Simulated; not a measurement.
Geometry relaxation, with input and output: CH$_{5}$GaO (part 2 of 2)

Continued. System: CH$_{5}$GaO. Method: RHF/def2-SVP. The input holds or restrains some coordinates. It belongs to a series of runs on one base structure; here: pulled along the bonds that form and break, towards end B.

Geometry of the input (Å):
```
Ga 0.0000  0.0000  0.0000
O  1.2796  0.0000  1.5240
H  0.3701  -0.2814  1.8612
H  1.7552  0.0000  0.2282
C  -1.7147  0.0000  -0.9900
H  -2.2748  -0.9305  -0.7608
H  -2.3188  0.8797  -0.6846
H  -1.5130  0.0508  -2.0803
```

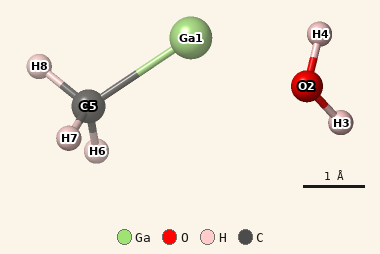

Fig. 1: The geometry at step 13 of the log (ball-and-stick view, seen at a tilt; atoms are numbered from 1 in the order of the input).

**Trajectory as extended XYZ, continued**
```
8
Properties=species:S:1:pos:R:3:forces:R:3 step=4 energy=-55467.18399
Ga   -0.4055    0.0051   -0.3264    9.6198  -0.0249   3.6896
O     1.5706   -0.0150    1.6205   -1.2413  -0.6556  -0.8708
H     0.5235   -0.2574    1.8020    5.7713   1.0136  -2.0064
H     1.9708   -0.0166    0.6290   -3.2276  -0.4074   4.4737
C    -1.8825    0.0017   -1.0667   -7.7163   0.0207  -3.9388
H    -2.3066   -0.9378   -0.7726   -1.1391  -0.4657  -0.3365
H    -2.3539    0.8878   -0.6966   -1.2576   0.5040  -0.3111
H    -1.5327    0.0509   -2.0914   -0.8093   0.0152  -0.6996
8
Properties=species:S:1:pos:R:3:forces:R:3 step=5 energy=-55469.31001
Ga   -0.3909    0.0081   -0.4055    5.0891  -0.0269   1.6390
O     1.6541   -0.0261    1.7180   -0.2918  -0.2147   0.2787
H     0.6904   -0.2360    1.7588    2.8525   0.4073  -0.8224
H     2.0283   -0.0337    0.8143   -1.6661  -0.2219   1.6354
C    -2.0046    0.0030   -1.1321   -2.6225   0.0113  -1.1093
H    -2.3716   -0.9515   -0.7981   -1.1304  -0.3002  -0.4036
H    -2.4225    0.9030   -0.7215   -1.2085   0.3258  -0.3929
H    -1.5995    0.0518   -2.1362   -1.0221   0.0193  -0.8250
8
Properties=species:S:1:pos:R:3:forces:R:3 step=6 energy=-55470.49041
Ga   -0.2282    0.0072   -0.5110    1.4058  -0.0786  -0.0638
O     1.7015    0.0285    1.8431    2.2161   0.2380  -1.1604
H     0.8196   -0.2735    1.7824   -0.1395  -0.3323  -0.2891
H     2.1284   -0.0660    0.9514   -1.5298   0.0859   2.2580
C    -2.0458    0.0072   -1.1408    0.2339   0.0893  -0.1471
H    -2.4819   -0.9453   -0.8485   -0.6517   0.0919  -0.2360
H    -2.5308    0.9065   -0.7712   -0.6880  -0.0935  -0.2780
H    -1.7792    0.0540   -2.2077   -0.8468  -0.0007  -0.0836
8
Properties=species:S:1:pos:R:3:forces:R:3 step=7 energy=-55470.78703
Ga   -0.1527   -0.0303   -0.4809   -0.0835  -0.1753  -0.5332
O     1.7558    0.1519    1.8774   -0.2604  -1.5268  -1.6988
H     0.9466   -0.4026    1.8667    1.8796   1.0187   0.1389
H     2.1893   -0.0702    1.0095   -1.1635   0.5478   2.2663
C    -2.0545    0.0168   -1.1497    0.1631   0.0606  -0.3921
H    -2.6022   -0.9120   -0.9247   -0.0507   0.3347  -0.0190
H    -2.6204    0.9103   -0.8544   -0.1268  -0.2696  -0.0762
H    -1.8781    0.0546   -2.2462   -0.3578   0.0098   0.3141
8
Properties=species:S:1:pos:R:3:forces:R:3 step=8 energy=-55470.97201
Ga   -0.1047   -0.2089   -0.5565   -0.1242  -0.1871  -0.5372
O     1.6767    0.2285    1.8428    0.5706  -0.5910  -0.8816
H     1.0127   -0.4506    1.9390    0.6269   0.3106   0.0159
H     2.1640   -0.0287    1.0367   -0.8788   0.3784   1.4435
C    -2.0250    0.0381   -1.1645    0.0843   0.0983  -0.1116
H    -2.5882   -0.8684   -0.9301   -0.1469  -0.0973   0.0417
H    -2.5895    0.9018   -0.8119   -0.0333   0.0841   0.1050
H    -1.9625    0.1068   -2.2578   -0.0985   0.0039  -0.0757
8
Properties=species:S:1:pos:R:3:forces:R:3 step=9 energy=-55471.07178
Ga   -0.0739   -0.3897   -0.6364   -0.1027  -0.1947  -0.4749
O     1.5835    0.3090    1.7807    0.5171  -0.6726  -0.7100
H     1.0519   -0.4450    2.0224    0.4176   0.3332  -0.0081
H     2.1148   -0.0169    1.0353   -0.7420   0.4677   1.1471
C    -1.9926    0.0396   -1.1711   -0.0632   0.0456  -0.0272
H    -2.5878   -0.8582   -0.9650   -0.0829  -0.0212   0.0088
H    -2.5015    0.8906   -0.7090    0.0743   0.0213   0.0516
H    -2.0109    0.1892   -2.2590   -0.0181   0.0206   0.0127
8
Properties=species:S:1:pos:R:3:forces:R:3 step=10 energy=-55471.09717 accepted=F
Ga   -0.0530   -0.4900   -0.7642   -0.0508  -0.1627  -0.3351
O     1.4623    0.3704    1.7027   -0.2441  -2.7804   0.7899
H     1.1718   -0.4593    2.1756    0.6323   2.2870  -0.9575
H     2.0382   -0.0159    1.0374   -0.3255   0.6068   0.4198
C    -1.9865    0.0338   -1.1833    0.0644   0.1284   0.4534
H    -2.6037   -0.8530   -0.9797   -0.0775   0.1349  -0.0324
H    -2.4080    0.8944   -0.6358    0.1172  -0.2854  -0.1846
H    -2.0375    0.2380   -2.2550   -0.1159   0.0715  -0.1535
8
Properties=species:S:1:pos:R:3:forces:R:3 step=11 energy=-55471.11506
Ga   -0.0532   -0.4188   -0.6971   -0.0790  -0.2005  -0.4314
O     1.5192    0.3357    1.7416    0.3979  -1.1420  -0.4713
H     1.1103   -0.4572    2.0958    0.3683   0.6793  -0.1088
H     2.0782   -0.0206    1.0341   -0.6440   0.5901   0.9352
C    -1.9869    0.0357   -1.1719   -0.0714   0.0205   0.0632
H    -2.5993   -0.8538   -0.9662   -0.0185   0.0698   0.0017
H    -2.4609    0.8939   -0.6823    0.0786  -0.0450   0.0073
H    -2.0237    0.2037   -2.2564   -0.0318   0.0278   0.0040
8
Properties=species:S:1:pos:R:3:forces:R:3 step=12 energy=-55471.16407
Ga   -0.0202   -0.4696   -0.7733   -0.1285  -0.1316  -0.3604
O     1.4455    0.3385    1.7147    0.5676  -0.9571  -0.5244
H     1.1486   -0.4587    2.1523    0.2149   0.5269  -0.1462
H     2.0392    0.0016    1.0256   -0.7138   0.5349   0.9444
C    -1.9682    0.0332   -1.1639   -0.0808   0.0059  -0.0202
H    -2.6046   -0.8372   -0.9565    0.0040  -0.0077   0.0320
H    -2.4160    0.8935   -0.6562    0.1267   0.0072   0.0612
H    -2.0407    0.2175   -2.2449    0.0099   0.0216   0.0136
8
Properties=species:S:1:pos:R:3:forces:R:3 step=13 energy=-55471.22772
Ga    0.0376   -0.4907   -0.9101   -0.1310  -0.0967  -0.3095
O     1.3267    0.3274    1.6699    0.7045  -0.6193  -0.6215
H     1.1501   -0.4340    2.2115    0.0695   0.2307  -0.0751
H     1.9687    0.0084    1.0178   -0.7507   0.4616   0.8902
C    -1.9364    0.0188   -1.1640    0.0514   0.0240   0.0840
H    -2.5811   -0.8307   -0.9049    0.0047   0.0147   0.0197
H    -2.2828    0.8880   -0.5936    0.0521  -0.0311  -0.0017
H    -2.0993    0.2314   -2.2287   -0.0005   0.0161   0.0139
8
Properties=species:S:1:pos:R:3:forces:R:3 step=14 energy=-55471.24952
Ga    0.0554   -0.5146   -0.9580   -0.1129  -0.0773  -0.2667
O     1.2707    0.3188    1.6494    0.7338  -0.3155  -0.7765
H     1.1478   -0.4241    2.2217    0.0179  -0.0174   0.0744
H     1.9331    0.0240    1.0080   -0.7335   0.3940   0.8635
C    -1.9177    0.0153   -1.1570    0.0809  -0.0204   0.0763
H    -2.5669   -0.8263   -0.8853   -0.0039   0.0081   0.0158
H    -2.2301    0.8830   -0.5681    0.0274   0.0150   0.0318
H    -2.1086    0.2425   -2.2129   -0.0098   0.0134  -0.0187
8
Properties=species:S:1:pos:R:3:forces:R:3 step=15 energy=-55471.26309
Ga    0.0705   -0.5250   -1.0073   -0.1075  -0.0585  -0.2296
O     1.2147    0.2966    1.6329    0.7476   0.2694  -1.2157
H     1.1699   -0.4028    2.2519   -0.0081  -0.5371   0.4941
H     1.8969    0.0328    1.0004   -0.7234   0.3190   0.8542
C    -1.9045    0.0121   -1.1555    0.1092  -0.0454   0.0736
H    -2.5551   -0.8237   -0.8712   -0.0100   0.0007   0.0173
H    -2.1871    0.8780   -0.5505    0.0111   0.0352   0.0431
H    -2.1215    0.2506   -2.2030   -0.0189   0.0167  -0.0369
8
Properties=species:S:1:pos:R:3:forces:R:3 step=16 energy=-55471.28988
Ga    0.1169   -0.5031   -1.1214   -0.0952  -0.0411  -0.1637
O     1.1232    0.2748    1.5879    0.8370  -0.2865  -0.8501
H     1.1345   -0.3633    2.2847   -0.0173  -0.0551   0.0921
H     1.8393    0.0077    0.9930   -0.7995   0.3715   0.8419
C    -1.8684    0.0050   -1.1480    0.0661   0.0246   0.0799
H    -2.4997   -0.8245   -0.8071    0.0071  -0.0027  -0.0019
H    -2.0916    0.8727   -0.5174    0.0080  -0.0073  -0.0075
H    -2.1706    0.2493   -2.1740   -0.0062  -0.0035   0.0092
8
Properties=species:S:1:pos:R:3:forces:R:3 step=17 energy=-55471.28974
Ga    0.1211   -0.4909   -1.1347   -0.0898  -0.0349  -0.1517
O     1.1178    0.2622    1.5843    0.7751  -0.1552  -0.9262
H     1.1342   -0.3498    2.3029    0.0635  -0.1155   0.0635
H     1.8368    0.0014    0.9892   -0.8177   0.2974   0.9412
C    -1.8669    0.0052   -1.1484    0.0517   0.0120   0.0669
H    -2.4919   -0.8281   -0.8041    0.0142   0.0058  -0.0099
H    -2.0936    0.8717   -0.5175    0.0130  -0.0031  -0.0064
H    -2.1739    0.2469   -2.1739   -0.0099  -0.0065   0.0227
8
Properties=species:S:1:pos:R:3:forces:R:3 step=18 energy=-55471.30061
Ga    0.1576   -0.4581   -1.2047   -0.1266  -0.0122  -0.1175
O     1.0624    0.2503    1.5546    0.8780  -0.3539  -0.7990
H     1.0833   -0.3375    2.2961   -0.0072  -0.0020  -0.0034
H     1.8008   -0.0220    0.9892   -0.8386   0.3720   0.8587
C    -1.8383    0.0070   -1.1388    0.0479  -0.0032   0.0457
H    -2.4297   -0.8268   -0.7399    0.0190   0.0099   0.0022
H    -2.0375    0.8835   -0.5120    0.0068  -0.0090  -0.0079
H    -2.2150    0.2222   -2.1468    0.0206  -0.0016   0.0212
8
Properties=species:S:1:pos:R:3:forces:R:3 step=19 energy=-55471.30755
Ga    0.2225   -0.4290   -1.3218   -0.2084   0.0308  -0.0115
O     0.9689    0.2604    1.4902    1.0378  -0.5488  -0.7569
H     0.9070   -0.3512    2.2127   -0.0127   0.0899  -0.0921
H     1.7406   -0.0307    0.9769   -0.9588   0.4542   0.8712
C    -1.7714    0.0078   -1.0958   -0.0906  -0.1175  -0.1044
H    -2.3102   -0.8235   -0.6109    0.1140   0.1490  -0.0906
H    -1.9234    0.9017   -0.4793    0.0158  -0.0269  -0.0313
H    -2.2506    0.1831   -2.0742    0.1027  -0.0307   0.2156
8
Properties=species:S:1:pos:R:3:forces:R:3 step=20 energy=-55471.31138
Ga    0.2222   -0.4671   -1.3146   -0.1206   0.0273  -0.0123
O     0.9406    0.2718    1.4803    0.9740  -0.5433  -0.6719
H     0.8692   -0.3945    2.1536   -0.0088   0.1565  -0.1224
H     1.7224    0.0212    0.9646   -0.8882   0.3815   0.8228
C    -1.7527    0.0079   -1.0777   -0.0251  -0.0634  -0.0555
H    -2.2971   -0.8132   -0.5910    0.0330   0.0583  -0.0142
H    -1.8901    0.9067   -0.4679    0.0222  -0.0047   0.0221
H    -2.2310    0.1858   -2.0496    0.0135  -0.0122   0.0315
8
Properties=species:S:1:pos:R:3:forces:R:3 step=21 energy=-55471.31338
Ga    0.2280   -0.4443   -1.3499   -0.0646  -0.0020  -0.0238
O     0.9180    0.2596    1.4663    0.9673  -0.3809  -0.7980
H     0.8551   -0.3661    2.1738   -0.0045   0.0039  -0.0052
H     1.7031   -0.0015    0.9615   -0.8826   0.3705   0.8242
C    -1.7441    0.0031   -1.0824    0.0134   0.0105   0.0369
H    -2.2700   -0.8150   -0.5758   -0.0041  -0.0120  -0.0082
H    -1.8543    0.8978   -0.4599   -0.0123   0.0058  -0.0185
H    -2.2522    0.1850   -2.0359   -0.0127   0.0043  -0.0074
```

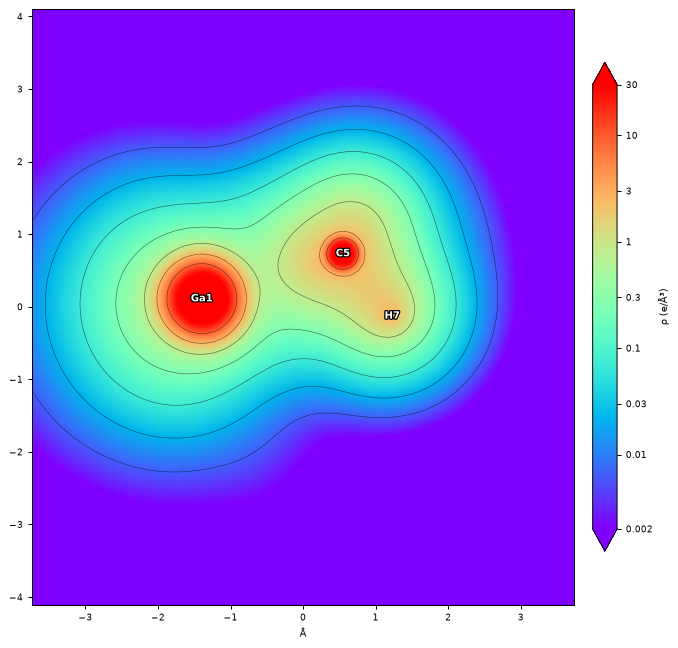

Fig. 2: Total electron density on the plane of atoms Ga1, C5 and H7. Atoms in the plane: Ga, C and H. C–Ga (2.04 Å): ρ at the midpoint is about 0.71 e/Å³. C–H (1.10 Å): ρ is about 1.9 e/Å³ halfway.

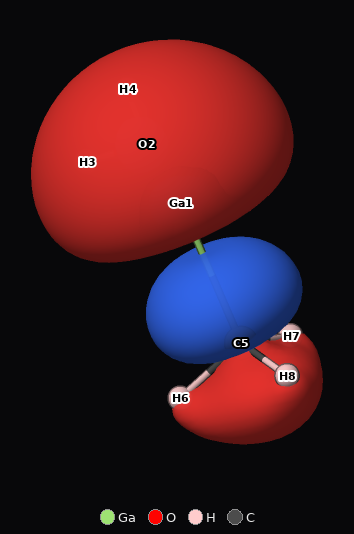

Fig. 3: One frontier orbital at ±0.1 Å⁻³ᐟ² (red and blue are the two phases), seen at an oblique angle. The HOMO, at −7.47 eV. By Hirshfeld shares it lies mainly on Ga1 (70 %) and C5 (20 %).

**Key numbers**

- outcome: converged under the restraints of the input
- total energy: −55471.3134 eV
- mean-field energy: −55471.3134 eV
- largest force (length of the vector) at the end, held atoms and coordinates included: 1.311 eV/Å
- wall time: 37 s
- peak memory: 0.16 GiB

Hardware used: one thread of Arm Neoverse V1. The host was shared, and the program was a development build.
